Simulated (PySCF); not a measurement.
# C₂H₆B: property calculation

System: C₂H₆B, multiplicity 2.
Method: BLYP/cc-pVDZ, UKS (PySCF 2.14.0).

The geometry comes from this level: PBE0-D4/def2-TZVP.

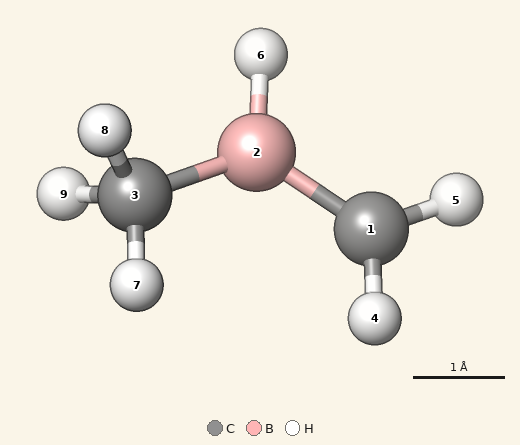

*The input geometry (ball-and-stick view, seen at a tilt; atoms are numbered from 1 in the order of the input).*

Bond lengths as drawn: B–C 1.53 to 1.56 Å, B–H 1.20 Å and C–H 1.09 to 1.10 Å.

## Input (run.py)
```python
from pyscf import gto, dft

mol = gto.M(
    atom=[
    ('C', (-0.840100, 0.743300, -1.023500)),
    ('B', (0.191800, 0.540800, 0.089100)),
    ('C', (0.525000, -0.860100, 0.691800)),
    ('H', (-1.406600, -0.078400, -1.457800)),
    ('H', (-1.074500, 1.714900, -1.450600)),
    ('H', (0.769100, 1.506600, 0.513000)),
    ('H', (-0.036500, -1.695300, 0.267500)),
    ('H', (1.596100, -1.069200, 0.576400)),
    ('H', (0.364200, -0.849200, 1.777100)),
],
    basis='cc-pvdz',
    charge=0,
    max_memory=1860,
    verbose=3,
    spin=1,
)

mf = dft.UKS(mol, xc='blyp')
mf.conv_tol = 1e-10
mf.grids.level = 3
mf.kernel()
if not mf.converged:
    mf = mf.newton().run(mf.mo_coeff, mf.mo_occ)

e_final = mf.e_tot
print('Final energy', e_final)
mf.analyze()
quad = mf.quad_moment()
```

Command:
```bash
OMP_NUM_THREADS=1 python run.py
```

## Output
```
WARN: HOMO -0.254653008849253 >= LUMO -0.254653008849254

converged SCF energy = -104.537422639157  <S^2> = 0.75200085  2S+1 = 2.0019999
Final energy -104.5374226391571
**** MO energy ****
                             alpha | beta                alpha | beta
MO #1   energy= -9.94003998599409  | -9.93002995202089  occ= 1 | 1
MO #2   energy= -9.892293673909    | -9.89229150557472  occ= 1 | 1
MO #3   energy= -6.52370461714146  | -6.5224118894311   occ= 1 | 1
MO #4   energy= -0.631792522458653 | -0.621765689528758 occ= 1 | 1
MO #5   energy= -0.600790401250181 | -0.582541146891839 occ= 1 | 1
MO #6   energy= -0.409685800459316 | -0.402380198191712 occ= 1 | 1
MO #7   energy= -0.381292097944658 | -0.375030348419586 occ= 1 | 1
MO #8   energy= -0.345645080840205 | -0.343059563069815 occ= 1 | 1
MO #9   energy= -0.341827631930212 | -0.338937794580461 occ= 1 | 1
MO #10  energy= -0.283901620755873 | -0.277154449776176 occ= 1 | 1
MO #11  energy= -0.261100207863919 | -0.259965136846207 occ= 1 | 1
MO #12  energy= -0.219611822274291 | -0.158872527451333 occ= 1 | 0
MO #13  energy= -0.0148550757853707 | 0.016052928009882  occ= 0 | 0
MO #14  energy= 0.0554620637665111 | 0.0587583387302133 occ= 0 | 0
MO #15  energy= 0.0775837482402393 | 0.0812228047863757 occ= 0 | 0
MO #16  energy= 0.0913294737146204 | 0.093344558159917  occ= 0 | 0
MO #17  energy= 0.114386581434915  | 0.115272044345611  occ= 0 | 0
MO #18  energy= 0.126264802884983  | 0.128520047051565  occ= 0 | 0
MO #19  energy= 0.157724533061332  | 0.162850438440182  occ= 0 | 0
MO #20  energy= 0.197881145662968  | 0.200214296579128  occ= 0 | 0
MO #21  energy= 0.223749469166464  | 0.227400942640696  occ= 0 | 0
MO #22  energy= 0.306489159092926  | 0.316554888819631  occ= 0 | 0
MO #23  energy= 0.313096855567096  | 0.32029629644072   occ= 0 | 0
MO #24  energy= 0.356862821149633  | 0.358864050175142  occ= 0 | 0
MO #25  energy= 0.383100057116621  | 0.395499693245937  occ= 0 | 0
MO #26  energy= 0.431315146102351  | 0.435668751580168  occ= 0 | 0
MO #27  energy= 0.433515650791877  | 0.444723379036112  occ= 0 | 0
MO #28  energy= 0.481547085045522  | 0.52333053107264   occ= 0 | 0
MO #29  energy= 0.522002670717757  | 0.530573207593511  occ= 0 | 0
MO #30  energy= 0.547764975790573  | 0.552244422535781  occ= 0 | 0
MO #31  energy= 0.575796754413958  | 0.581634363872539  occ= 0 | 0
MO #32  energy= 0.583956624965473  | 0.58763547319839   occ= 0 | 0
MO #33  energy= 0.598050798368224  | 0.602106219205249  occ= 0 | 0
MO #34  energy= 0.628443901844637  | 0.632830081001368  occ= 0 | 0
MO #35  energy= 0.651697662440797  | 0.655306393300317  occ= 0 | 0
MO #36  energy= 0.67849572102543   | 0.681566422884567  occ= 0 | 0
MO #37  energy= 0.706972959022725  | 0.717543814169044  occ= 0 | 0
MO #38  energy= 0.710906197768249  | 0.729849850948425  occ= 0 | 0
MO #39  energy= 0.779351619120034  | 0.784172372169694  occ= 0 | 0
MO #40  energy= 0.898058350145074  | 0.918159997443022  occ= 0 | 0
MO #41  energy= 0.933617926239535  | 0.957779612293432  occ= 0 | 0
MO #42  energy= 0.967179169560007  | 0.974666206028278  occ= 0 | 0
MO #43  energy= 1.06635532216845   | 1.07472928357745   occ= 0 | 0
MO #44  energy= 1.08417048378775   | 1.09185875647006   occ= 0 | 0
MO #45  energy= 1.16730050327675   | 1.17989941755873   occ= 0 | 0
MO #46  energy= 1.19513778409783   | 1.20087909357974   occ= 0 | 0
MO #47  energy= 1.37036618754223   | 1.37836160008981   occ= 0 | 0
MO #48  energy= 1.38485603222011   | 1.40009053252352   occ= 0 | 0
MO #49  energy= 1.41145306973693   | 1.42300980706133   occ= 0 | 0
MO #50  energy= 1.46067582044636   | 1.46121979011853   occ= 0 | 0
MO #51  energy= 1.49925917635473   | 1.50314184959374   occ= 0 | 0
MO #52  energy= 1.53632876632349   | 1.53888006300552   occ= 0 | 0
MO #53  energy= 1.61019755593771   | 1.61299711008396   occ= 0 | 0
MO #54  energy= 1.61128136682366   | 1.61722343220075   occ= 0 | 0
MO #55  energy= 1.62190345196421   | 1.62983858811128   occ= 0 | 0
MO #56  energy= 1.64761704020607   | 1.66058719200197   occ= 0 | 0
MO #57  energy= 1.67140890787465   | 1.68545136856655   occ= 0 | 0
MO #58  energy= 1.6890265828913    | 1.70421843544407   occ= 0 | 0
MO #59  energy= 1.7374921306998    | 1.76145830589537   occ= 0 | 0
MO #60  energy= 1.89823775448133   | 1.91764230553715   occ= 0 | 0
MO #61  energy= 1.92927387018466   | 1.93257744312426   occ= 0 | 0
MO #62  energy= 1.9543189314046    | 1.95548245430929   occ= 0 | 0
MO #63  energy= 2.06900297920957   | 2.07549308328303   occ= 0 | 0
MO #64  energy= 2.10854554895365   | 2.11004848321216   occ= 0 | 0
MO #65  energy= 2.10961664118944   | 2.11152847508141   occ= 0 | 0
MO #66  energy= 2.15446636451879   | 2.15906772872336   occ= 0 | 0
MO #67  energy= 2.2788371377148    | 2.28344808271796   occ= 0 | 0
MO #68  energy= 2.35735525526486   | 2.35902264826534   occ= 0 | 0
MO #69  energy= 2.40478099986744   | 2.40744183109731   occ= 0 | 0
MO #70  energy= 2.4179370714966    | 2.42271843820318   occ= 0 | 0
MO #71  energy= 2.52119646040456   | 2.52414280972566   occ= 0 | 0
MO #72  energy= 2.68694937687588   | 2.69335851505071   occ= 0 | 0

To work with the spin densities directly, `use mulliken_meta_spin()` only printing them here.

 ** Mulliken spin pop alpha/beta on meta-lowdin orthogonal AOs **
 ** Mulliken Spin Density (per atom)  **
spin density of  0 C =      0.83146
spin density of  1 B =      0.19052
spin density of  2 C =      0.00004
spin density of  3 H =     -0.02022
spin density of  4 H =     -0.02041
spin density of  5 H =     -0.00492
spin density of  6 H =     -0.00038
spin density of  7 H =      0.01203
spin density of  8 H =      0.01189
 ** Mulliken pop alpha/beta on meta-lowdin orthogonal AOs **
 ** Mulliken atomic charges   ( Nelec_alpha | Nelec_beta ) **
charge of  0C =     -0.18589  (     3.50867      2.67722 )
charge of  1B =      0.06528  (     2.56262      2.37210 )
charge of  2C =     -0.39759  (     3.19881      3.19877 )
charge of  3H =      0.10236  (     0.43871      0.45893 )
charge of  4H =      0.10845  (     0.43557      0.45598 )
charge of  5H =     -0.01863  (     0.50686      0.51177 )
charge of  6H =      0.08979  (     0.45492      0.45529 )
charge of  7H =      0.11828  (     0.44687      0.43485 )
charge of  8H =      0.11794  (     0.44697      0.43508 )
Dipole moment(X, Y, Z, Debye): -0.56052, -0.35688, -0.52260
Traceless quadrupole moment (Debye*A):
```

## Summary

| quantity | value |
| --- | --- |
| outcome | converged |
| total energy | −104.537423 hartree |
| basis functions | 72 |
| ⟨S²⟩ | 0.752 |
| dipole moment | 0.85 D |
| hardware | 1 thread of Arm Neoverse V2, 24 GiB of memory available, shared host |
| wall time | 8.4 s |
| peak memory | 0.34 GiB |
